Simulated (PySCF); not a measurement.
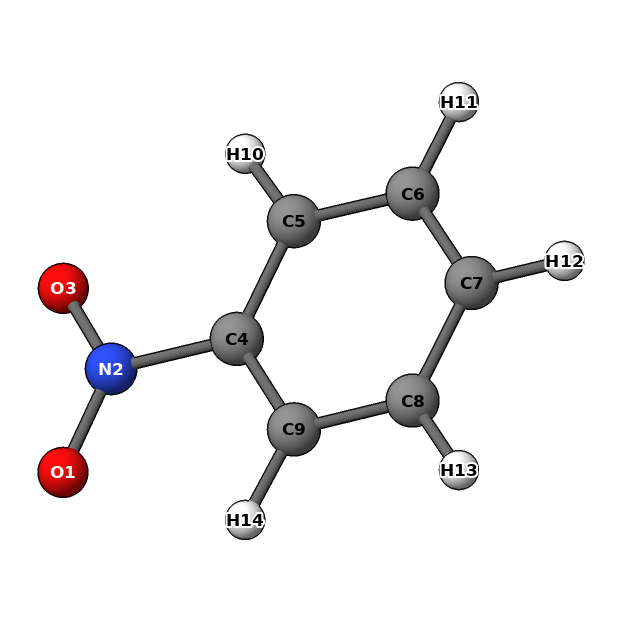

The questions are on isotropic NMR shieldings of the C atoms. The geometry was computed by an optimisation with PBE0-D3(BJ)/def2-TZVP. No frequency run is at hand to confirm it as a minimum. Properties computed with GIAO B97-2/pcSseg-2 NMR shielding, non-relativistic, gas phase (PySCF 2.14.0).

List the isotropic NMR shieldings of the C atoms.

```tsv
atom	σ (ppm)
C4	30.3
C5	53.7
C6	50.1
C7	43.9
C8	50.1
C9	53.7
```

The B97-2/pcSseg-2 NMR shielding run behind this (14 atoms in its input) took 67 s (wall time) on 2 threads of Intel Xeon Platinum 8259CL, with a peak memory of 2.3 GiB. The host was shared with other jobs, which can slow a run.
